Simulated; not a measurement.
# Run report: CH₆ClSn, molecular dynamics (part 1 of 3)

System: CH₆ClSn, multiplicity 2.
Method: UKS BHLYP/def2-SVP.

It belongs to a series of runs on one base structure; here: dynamics from the highest image of the converged band. Figures and captions count atoms from 1; the log counts them from 0 in places.

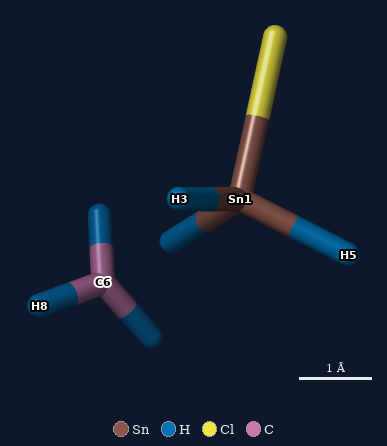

Figure 1. The structure as given in the input (stick view, seen at a tilt; atoms are numbered from 1 in the order of the input). Sticks mark near contacts.

Input file:
```yaml
crystal:
  periodic: [false, false, false]
  atoms:
    - { symbol: Sn, position_ang: [0.036671, -0.063428, 0.030773] }
    - { symbol: H, position_ang: [0.022369, -0.039621, 1.806314] }
    - { symbol: H, position_ang: [1.601088, 0.035741, -0.64545] }
    - { symbol: Cl, position_ang: [-1.090729, 1.893687, -0.682166] }
    - { symbol: H, position_ang: [-0.833036, -1.367017, -0.646555] }
    - { symbol: C, position_ang: [-0.009277, 0.016163, 3.592168] }
    - { symbol: H, position_ang: [-0.59069, -0.878301, 3.787501] }
    - { symbol: H, position_ang: [1.056155, -0.023635, 3.791064] }
    - { symbol: H, position_ang: [-0.506252, 0.973111, 3.706549] }
magnetization:
  spin_polarized: true
  initial_magnetization: 1
basis:
  gaussian: { orbitals: def2-SVP }
hamiltonian:
  xc: { name: BHLYP }
md:
  timestep: 0.5
  n_steps: 200
  ensemble: nve
  temperature: 100.0
  initial_velocities: maxwell_boltzmann
  seed: 5601
```

Run on 4 threads of Arm Neoverse V2, 24 GiB of memory available, shared host.

Launched with:
```bash
dft run input.yaml --threads 4 --pin off --max-ram 5120MiB --backend cpu --events-out ev --progress --plain --runs-dir out
```

Log:
```
Engine: dft, aarch64-unknown-linux-gnu
Functional definition: BHLYP
  parameter a = 0.5
  exchange = (1 - a)*b88_x + a*exact_x
  correlation = lyp_c
1033 factors; integrals over basis functions are off by at most 3.6e-4 eV
mean field evaluation 1: about -19476.5778 eV, gradient 2.3e1 eV
mean field evaluation 2: about -19477.1260 eV, gradient 2.1e1 eV
mean field evaluation 4: about -19479.7363 eV, gradient 7.1e-1 eV
mean field evaluation 8: about -19479.7886 eV, gradient 5.1e-2 eV
mean field evaluation 16: about -19479.7887 eV, gradient 1.3e-4 eV
mean field -19479.78867575 eV, -715.8690299587 hartree, gradient 1.5e-5 eV, S^2 0.762488; 0 other end points of the search recorded, 0 dependent functions left out
the calculation of the forces begins
reference -19479.78886676 eV, -715.8690369783 hartree; 26, 25 occupied and 62, 63 virtual orbitals, 1033 factors
md step     0: t =     0.00 fs  T =   100.0 K  F+E_penalty+E_count = -19479.78867575 eV  E_kin = 0.090482 eV  conserved = -19479.69819375 eV  (31 SCF iters)
these checks for a lower state are left out or cut short: starts, cluster_reference, orbital_swaps, neighbouring_geometries, increment
1033 factors; integrals over basis functions are off by at most 3.5e-4 eV
mean field -19479.78776150 eV, -715.8689963608 hartree, gradient 2.5e-5 eV, S^2 0.762817; 0 other end points of the search recorded, 0 dependent functions left out
the calculation of the forces begins
reference -19479.78795261 eV, -715.8690033838 hartree; 26, 25 occupied and 62, 63 virtual orbitals, 1033 factors
md step     1: t =     0.50 fs  T =    99.0 K  F+E_penalty+E_count = -19479.78776150 eV  E_kin = 0.089574 eV  conserved = -19479.69818725 eV  (28 SCF iters)
[... from here on the SCF iterations and repeated set-up lines of each step are left out, up to the last step ...]
md step     2: t =     1.00 fs  T =    96.2 K  F+E_penalty+E_count = -19479.78517728 eV  E_kin = 0.087012 eV  conserved = -19479.69816532 eV  (28 SCF iters)
md step     3: t =     1.50 fs  T =    91.9 K  F+E_penalty+E_count = -19479.78127406 eV  E_kin = 0.083140 eV  conserved = -19479.69813430 eV  (28 SCF iters)
md step     4: t =     2.00 fs  T =    86.7 K  F+E_penalty+E_count = -19479.77654619 eV  E_kin = 0.078444 eV  conserved = -19479.69810240 eV  (28 SCF iters)
md step     5: t =     2.50 fs  T =    81.2 K  F+E_penalty+E_count = -19479.77150471 eV  E_kin = 0.073428 eV  conserved = -19479.69807636 eV  (28 SCF iters)
md step     6: t =     3.00 fs  T =    75.7 K  F+E_penalty+E_count = -19479.76656483 eV  E_kin = 0.068504 eV  conserved = -19479.69806096 eV  (28 SCF iters)
md step     7: t =     3.50 fs  T =    70.6 K  F+E_penalty+E_count = -19479.76197366 eV  E_kin = 0.063916 eV  conserved = -19479.69805729 eV  (30 SCF iters)
md step     8: t =     4.00 fs  T =    66.0 K  F+E_penalty+E_count = -19479.75779579 eV  E_kin = 0.059734 eV  conserved = -19479.69806206 eV  (29 SCF iters)
md step     9: t =     4.50 fs  T =    61.8 K  F+E_penalty+E_count = -19479.75395950 eV  E_kin = 0.055889 eV  conserved = -19479.69807003 eV  (29 SCF iters)
md step    10: t =     5.00 fs  T =    57.8 K  F+E_penalty+E_count = -19479.75034291 eV  E_kin = 0.052268 eV  conserved = -19479.69807478 eV  (29 SCF iters)
md step    11: t =     5.50 fs  T =    53.9 K  F+E_penalty+E_count = -19479.74687534 eV  E_kin = 0.048804 eV  conserved = -19479.69807132 eV  (29 SCF iters)
md step    12: t =     6.00 fs  T =    50.3 K  F+E_penalty+E_count = -19479.74361444 eV  E_kin = 0.045556 eV  conserved = -19479.69805833 eV  (28 SCF iters)
md step    13: t =     6.50 fs  T =    47.2 K  F+E_penalty+E_count = -19479.74076542 eV  E_kin = 0.042726 eV  conserved = -19479.69803928 eV  (30 SCF iters)
md step    14: t =     7.00 fs  T =    44.9 K  F+E_penalty+E_count = -19479.73862572 eV  E_kin = 0.040604 eV  conserved = -19479.69802149 eV  (28 SCF iters)
md step    15: t =     7.50 fs  T =    43.6 K  F+E_penalty+E_count = -19479.73747064 eV  E_kin = 0.039457 eV  conserved = -19479.69801323 eV  (28 SCF iters)
md step    16: t =     8.00 fs  T =    43.6 K  F+E_penalty+E_count = -19479.73742591 eV  E_kin = 0.039406 eV  conserved = -19479.69801984 eV  (28 SCF iters)
md step    17: t =     8.50 fs  T =    44.6 K  F+E_penalty+E_count = -19479.73838647 eV  E_kin = 0.040346 eV  conserved = -19479.69804077 eV  (27 SCF iters)
md step    18: t =     9.00 fs  T =    46.4 K  F+E_penalty+E_count = -19479.74002411 eV  E_kin = 0.041954 eV  conserved = -19479.69806981 eV  (27 SCF iters)
md step    19: t =     9.50 fs  T =    48.4 K  F+E_penalty+E_count = -19479.74188394 eV  E_kin = 0.043786 eV  conserved = -19479.69809759 eV  (27 SCF iters)
md step    20: t =    10.00 fs  T =    50.2 K  F+E_penalty+E_count = -19479.74352910 eV  E_kin = 0.045413 eV  conserved = -19479.69811576 eV  (27 SCF iters)
md step    21: t =    10.50 fs  T =    51.4 K  F+E_penalty+E_count = -19479.74467219 eV  E_kin = 0.046552 eV  conserved = -19479.69811992 eV  (31 SCF iters)
md step    22: t =    11.00 fs  T =    52.1 K  F+E_penalty+E_count = -19479.74524459 eV  E_kin = 0.047134 eV  conserved = -19479.69811086 eV  (28 SCF iters)
md step    23: t =    11.50 fs  T =    52.3 K  F+E_penalty+E_count = -19479.74538548 eV  E_kin = 0.047292 eV  conserved = -19479.69809365 eV  (28 SCF iters)
md step    24: t =    12.00 fs  T =    52.3 K  F+E_penalty+E_count = -19479.74536426 eV  E_kin = 0.047289 eV  conserved = -19479.69807523 eV  (28 SCF iters)
md step    25: t =    12.50 fs  T =    52.4 K  F+E_penalty+E_count = -19479.74547150 eV  E_kin = 0.047409 eV  conserved = -19479.69806209 eV  (28 SCF iters)
md step    26: t =    13.00 fs  T =    52.9 K  F+E_penalty+E_count = -19479.74591556 eV  E_kin = 0.047857 eV  conserved = -19479.69805846 eV  (28 SCF iters)
md step    27: t =    13.50 fs  T =    53.8 K  F+E_penalty+E_count = -19479.74675550 eV  E_kin = 0.048690 eV  conserved = -19479.69806521 eV  (28 SCF iters)
md step    28: t =    14.00 fs  T =    55.0 K  F+E_penalty+E_count = -19479.74788686 eV  E_kin = 0.049807 eV  conserved = -19479.69807976 eV  (29 SCF iters)
md step    29: t =    14.50 fs  T =    56.3 K  F+E_penalty+E_count = -19479.74908253 eV  E_kin = 0.050986 eV  conserved = -19479.69809683 eV  (30 SCF iters)
md step    30: t =    15.00 fs  T =    57.4 K  F+E_penalty+E_count = -19479.75007620 eV  E_kin = 0.051966 eV  conserved = -19479.69810999 eV  (29 SCF iters)
md step    31: t =    15.50 fs  T =    58.1 K  F+E_penalty+E_count = -19479.75066347 eV  E_kin = 0.052550 eV  conserved = -19479.69811378 eV  (29 SCF iters)
md step    32: t =    16.00 fs  T =    58.2 K  F+E_penalty+E_count = -19479.75078691 eV  E_kin = 0.052681 eV  conserved = -19479.69810582 eV  (29 SCF iters)
md step    33: t =    16.50 fs  T =    58.0 K  F+E_penalty+E_count = -19479.75057156 eV  E_kin = 0.052484 eV  conserved = -19479.69808793 eV  (29 SCF iters)
md step    34: t =    17.00 fs  T =    57.7 K  F+E_penalty+E_count = -19479.75029248 eV  E_kin = 0.052226 eV  conserved = -19479.69806681 eV  (29 SCF iters)
md step    35: t =    17.50 fs  T =    57.7 K  F+E_penalty+E_count = -19479.75027656 eV  E_kin = 0.052226 eV  conserved = -19479.69805028 eV  (29 SCF iters)
md step    36: t =    18.00 fs  T =    58.3 K  F+E_penalty+E_count = -19479.75077841 eV  E_kin = 0.052734 eV  conserved = -19479.69804471 eV  (29 SCF iters)
md step    37: t =    18.50 fs  T =    59.5 K  F+E_penalty+E_count = -19479.75188031 eV  E_kin = 0.053828 eV  conserved = -19479.69805259 eV  (29 SCF iters)
md step    38: t =    19.00 fs  T =    61.2 K  F+E_penalty+E_count = -19479.75345901 eV  E_kin = 0.055388 eV  conserved = -19479.69807053 eV  (29 SCF iters)
md step    39: t =    19.50 fs  T =    63.2 K  F+E_penalty+E_count = -19479.75523561 eV  E_kin = 0.057144 eV  conserved = -19479.69809179 eV  (29 SCF iters)
md step    40: t =    20.00 fs  T =    65.0 K  F+E_penalty+E_count = -19479.75687998 eV  E_kin = 0.058771 eV  conserved = -19479.69810916 eV  (29 SCF iters)
md step    41: t =    20.50 fs  T =    66.3 K  F+E_penalty+E_count = -19479.75812234 eV  E_kin = 0.060004 eV  conserved = -19479.69811799 eV  (28 SCF iters)
md step    42: t =    21.00 fs  T =    67.1 K  F+E_penalty+E_count = -19479.75882624 eV  E_kin = 0.060709 eV  conserved = -19479.69811753 eV  (29 SCF iters)
md step    43: t =    21.50 fs  T =    67.3 K  F+E_penalty+E_count = -19479.75900147 eV  E_kin = 0.060891 eV  conserved = -19479.69811046 eV  (31 SCF iters)
md step    44: t =    22.00 fs  T =    67.0 K  F+E_penalty+E_count = -19479.75876294 eV  E_kin = 0.060662 eV  conserved = -19479.69810124 eV  (29 SCF iters)
md step    45: t =    22.50 fs  T =    66.5 K  F+E_penalty+E_count = -19479.75826035 eV  E_kin = 0.060166 eV  conserved = -19479.69809430 eV  (29 SCF iters)
md step    46: t =    23.00 fs  T =    65.8 K  F+E_penalty+E_count = -19479.75760769 eV  E_kin = 0.059515 eV  conserved = -19479.69809259 eV  (29 SCF iters)
md step    47: t =    23.50 fs  T =    64.9 K  F+E_penalty+E_count = -19479.75683581 eV  E_kin = 0.058739 eV  conserved = -19479.69809679 eV  (29 SCF iters)
md step    48: t =    24.00 fs  T =    63.9 K  F+E_penalty+E_count = -19479.75588089 eV  E_kin = 0.057776 eV  conserved = -19479.69810526 eV  (29 SCF iters)
md step    49: t =    24.50 fs  T =    62.4 K  F+E_penalty+E_count = -19479.75461082 eV  E_kin = 0.056496 eV  conserved = -19479.69811438 eV  (29 SCF iters)
md step    50: t =    25.00 fs  T =    60.5 K  F+E_penalty+E_count = -19479.75288283 eV  E_kin = 0.054763 eV  conserved = -19479.69811958 eV  (29 SCF iters)
md step    51: t =    25.50 fs  T =    58.0 K  F+E_penalty+E_count = -19479.75061602 eV  E_kin = 0.052499 eV  conserved = -19479.69811668 eV  (27 SCF iters)
md step    52: t =    26.00 fs  T =    55.0 K  F+E_penalty+E_count = -19479.74785662 eV  E_kin = 0.049753 eV  conserved = -19479.69810355 eV  (27 SCF iters)
md step    53: t =    26.50 fs  T =    51.6 K  F+E_penalty+E_count = -19479.74481040 eV  E_kin = 0.046729 eV  conserved = -19479.69808140 eV  (28 SCF iters)
md step    54: t =    27.00 fs  T =    48.4 K  F+E_penalty+E_count = -19479.74182343 eV  E_kin = 0.043769 eV  conserved = -19479.69805488 eV  (27 SCF iters)
md step    55: t =    27.50 fs  T =    45.6 K  F+E_penalty+E_count = -19479.73930958 eV  E_kin = 0.041279 eV  conserved = -19479.69803059 eV  (26 SCF iters)
md step    56: t =    28.00 fs  T =    43.8 K  F+E_penalty+E_count = -19479.73764638 eV  E_kin = 0.039631 eV  conserved = -19479.69801489 eV  (26 SCF iters)
md step    57: t =    28.50 fs  T =    43.2 K  F+E_penalty+E_count = -19479.73707719 eV  E_kin = 0.039066 eV  conserved = -19479.69801118 eV  (26 SCF iters)
md step    58: t =    29.00 fs  T =    43.8 K  F+E_penalty+E_count = -19479.73765874 eV  E_kin = 0.039640 eV  conserved = -19479.69801871 eV  (26 SCF iters)
md step    59: t =    29.50 fs  T =    45.6 K  F+E_penalty+E_count = -19479.73927223 eV  E_kin = 0.041239 eV  conserved = -19479.69803337 eV  (26 SCF iters)
md step    60: t =    30.00 fs  T =    48.2 K  F+E_penalty+E_count = -19479.74168584 eV  E_kin = 0.043636 eV  conserved = -19479.69805000 eV  (26 SCF iters)
md step    61: t =    30.50 fs  T =    51.5 K  F+E_penalty+E_count = -19479.74463480 eV  E_kin = 0.046570 eV  conserved = -19479.69806465 eV  (26 SCF iters)
md step    62: t =    31.00 fs  T =    55.0 K  F+E_penalty+E_count = -19479.74788384 eV  E_kin = 0.049808 eV  conserved = -19479.69807578 eV  (27 SCF iters)
md step    63: t =    31.50 fs  T =    58.8 K  F+E_penalty+E_count = -19479.75125298 eV  E_kin = 0.053169 eV  conserved = -19479.69808401 eV  (26 SCF iters)
md step    64: t =    32.00 fs  T =    62.5 K  F+E_penalty+E_count = -19479.75460949 eV  E_kin = 0.056518 eV  conserved = -19479.69809101 eV  (26 SCF iters)
md step    65: t =    32.50 fs  T =    66.0 K  F+E_penalty+E_count = -19479.75784256 eV  E_kin = 0.059744 eV  conserved = -19479.69809830 eV  (26 SCF iters)
md step    66: t =    33.00 fs  T =    69.3 K  F+E_penalty+E_count = -19479.76083906 eV  E_kin = 0.062733 eV  conserved = -19479.69810654 eV  (31 SCF iters)
md step    67: t =    33.50 fs  T =    72.2 K  F+E_penalty+E_count = -19479.76347243 eV  E_kin = 0.065357 eV  conserved = -19479.69811536 eV  (26 SCF iters)
md step    68: t =    34.00 fs  T =    74.6 K  F+E_penalty+E_count = -19479.76560790 eV  E_kin = 0.067484 eV  conserved = -19479.69812345 eV  (27 SCF iters)
md step    69: t =    34.50 fs  T =    76.3 K  F+E_penalty+E_count = -19479.76712216 eV  E_kin = 0.068993 eV  conserved = -19479.69812906 eV  (26 SCF iters)
md step    70: t =    35.00 fs  T =    77.1 K  F+E_penalty+E_count = -19479.76793128 eV  E_kin = 0.069801 eV  conserved = -19479.69813029 eV  (27 SCF iters)
md step    71: t =    35.50 fs  T =    77.2 K  F+E_penalty+E_count = -19479.76801996 eV  E_kin = 0.069894 eV  conserved = -19479.69812581 eV  (27 SCF iters)
md step    72: t =    36.00 fs  T =    76.6 K  F+E_penalty+E_count = -19479.76746198 eV  E_kin = 0.069347 eV  conserved = -19479.69811545 eV  (28 SCF iters)
md step    73: t =    36.50 fs  T =    75.5 K  F+E_penalty+E_count = -19479.76642197 eV  E_kin = 0.068321 eV  conserved = -19479.69810068 eV  (27 SCF iters)
md step    74: t =    37.00 fs  T =    74.1 K  F+E_penalty+E_count = -19479.76513176 eV  E_kin = 0.067047 eV  conserved = -19479.69808446 eV  (28 SCF iters)
md step    75: t =    37.50 fs  T =    72.7 K  F+E_penalty+E_count = -19479.76384385 eV  E_kin = 0.065774 eV  conserved = -19479.69807033 eV  (28 SCF iters)
md step    76: t =    38.00 fs  T =    71.5 K  F+E_penalty+E_count = -19479.76277677 eV  E_kin = 0.064716 eV  conserved = -19479.69806096 eV  (27 SCF iters)
md step    77: t =    38.50 fs  T =    70.8 K  F+E_penalty+E_count = -19479.76207380 eV  E_kin = 0.064017 eV  conserved = -19479.69805715 eV  (27 SCF iters)
md step    78: t =    39.00 fs  T =    70.4 K  F+E_penalty+E_count = -19479.76179215 eV  E_kin = 0.063735 eV  conserved = -19479.69805746 eV  (28 SCF iters)
md step    79: t =    39.50 fs  T =    70.6 K  F+E_penalty+E_count = -19479.76192477 eV  E_kin = 0.063865 eV  conserved = -19479.69805937 eV  (28 SCF iters)
md step    80: t =    40.00 fs  T =    71.1 K  F+E_penalty+E_count = -19479.76243869 eV  E_kin = 0.064378 eV  conserved = -19479.69806097 eV  (27 SCF iters)
md step    81: t =    40.50 fs  T =    72.1 K  F+E_penalty+E_count = -19479.76330484 eV  E_kin = 0.065243 eV  conserved = -19479.69806197 eV  (28 SCF iters)
md step    82: t =    41.00 fs  T =    73.4 K  F+E_penalty+E_count = -19479.76450302 eV  E_kin = 0.066439 eV  conserved = -19479.69806370 eV  (29 SCF iters)
md step    83: t =    41.50 fs  T =    75.1 K  F+E_penalty+E_count = -19479.76600286 eV  E_kin = 0.067935 eV  conserved = -19479.69806787 eV  (29 SCF iters)
md step    84: t =    42.00 fs  T =    77.0 K  F+E_penalty+E_count = -19479.76773798 eV  E_kin = 0.069663 eV  conserved = -19479.69807523 eV  (29 SCF iters)
md step    85: t =    42.50 fs  T =    79.0 K  F+E_penalty+E_count = -19479.76959428 eV  E_kin = 0.071509 eV  conserved = -19479.69808487 eV  (29 SCF iters)
md step    86: t =    43.00 fs  T =    81.0 K  F+E_penalty+E_count = -19479.77142330 eV  E_kin = 0.073329 eV  conserved = -19479.69809450 eV  (29 SCF iters)
md step    87: t =    43.50 fs  T =    82.9 K  F+E_penalty+E_count = -19479.77307681 eV  E_kin = 0.074975 eV  conserved = -19479.69810146 eV  (29 SCF iters)
md step    88: t =    44.00 fs  T =    84.4 K  F+E_penalty+E_count = -19479.77444743 eV  E_kin = 0.076344 eV  conserved = -19479.69810380 eV  (29 SCF iters)
md step    89: t =    44.50 fs  T =    85.5 K  F+E_penalty+E_count = -19479.77549845 eV  E_kin = 0.077397 eV  conserved = -19479.69810111 eV  (29 SCF iters)
md step    90: t =    45.00 fs  T =    86.4 K  F+E_penalty+E_count = -19479.77627134 eV  E_kin = 0.078177 eV  conserved = -19479.69809441 eV  (27 SCF iters)
md step    91: t =    45.50 fs  T =    87.1 K  F+E_penalty+E_count = -19479.77686935 eV  E_kin = 0.078783 eV  conserved = -19479.69808594 eV  (27 SCF iters)
md step    92: t =    46.00 fs  T =    87.7 K  F+E_penalty+E_count = -19479.77742207 eV  E_kin = 0.079343 eV  conserved = -19479.69807860 eV  (27 SCF iters)
md step    93: t =    46.50 fs  T =    88.4 K  F+E_penalty+E_count = -19479.77804029 eV  E_kin = 0.079965 eV  conserved = -19479.69807503 eV  (27 SCF iters)
md step    94: t =    47.00 fs  T =    89.2 K  F+E_penalty+E_count = -19479.77877394 eV  E_kin = 0.080697 eV  conserved = -19479.69807702 eV  (27 SCF iters)
md step    95: t =    47.50 fs  T =    90.1 K  F+E_penalty+E_count = -19479.77958605 eV  E_kin = 0.081502 eV  conserved = -19479.69808441 eV  (27 SCF iters)
md step    96: t =    48.00 fs  T =    90.9 K  F+E_penalty+E_count = -19479.78035567 eV  E_kin = 0.082261 eV  conserved = -19479.69809500 eV  (27 SCF iters)
md step    97: t =    48.50 fs  T =    91.5 K  F+E_penalty+E_count = -19479.78091477 eV  E_kin = 0.082810 eV  conserved = -19479.69810461 eV  (26 SCF iters)
md step    98: t =    49.00 fs  T =    91.7 K  F+E_penalty+E_count = -19479.78111310 eV  E_kin = 0.083004 eV  conserved = -19479.69810869 eV  (26 SCF iters)
md step    99: t =    49.50 fs  T =    91.5 K  F+E_penalty+E_count = -19479.78088846 eV  E_kin = 0.082784 eV  conserved = -19479.69810419 eV  (26 SCF iters)
md step   100: t =    50.00 fs  T =    90.9 K  F+E_penalty+E_count = -19479.78031284 eV  E_kin = 0.082222 eV  conserved = -19479.69809120 eV  (26 SCF iters)
md step   101: t =    50.50 fs  T =    90.1 K  F+E_penalty+E_count = -19479.77959032 eV  E_kin = 0.081517 eV  conserved = -19479.69807317 eV  (27 SCF iters)
md step   102: t =    51.00 fs  T =    89.5 K  F+E_penalty+E_count = -19479.77900311 eV  E_kin = 0.080948 eV  conserved = -19479.69805558 eV  (26 SCF iters)
md step   103: t =    51.50 fs  T =    89.3 K  F+E_penalty+E_count = -19479.77882704 eV  E_kin = 0.080784 eV  conserved = -19479.69804348 eV  (27 SCF iters)
md step   104: t =    52.00 fs  T =    89.8 K  F+E_penalty+E_count = -19479.77925342 eV  E_kin = 0.081214 eV  conserved = -19479.69803943 eV  (27 SCF iters)
md step   105: t =    52.50 fs  T =    91.0 K  F+E_penalty+E_count = -19479.78034995 eV  E_kin = 0.082308 eV  conserved = -19479.69804239 eV  (26 SCF iters)
```

Cost: the BHLYP/def2-SVP dynamics run behind this (9 atoms in its input) needed 5.4 min on 4 threads of Arm Neoverse V2. The machine was shared, and the program was a development build.
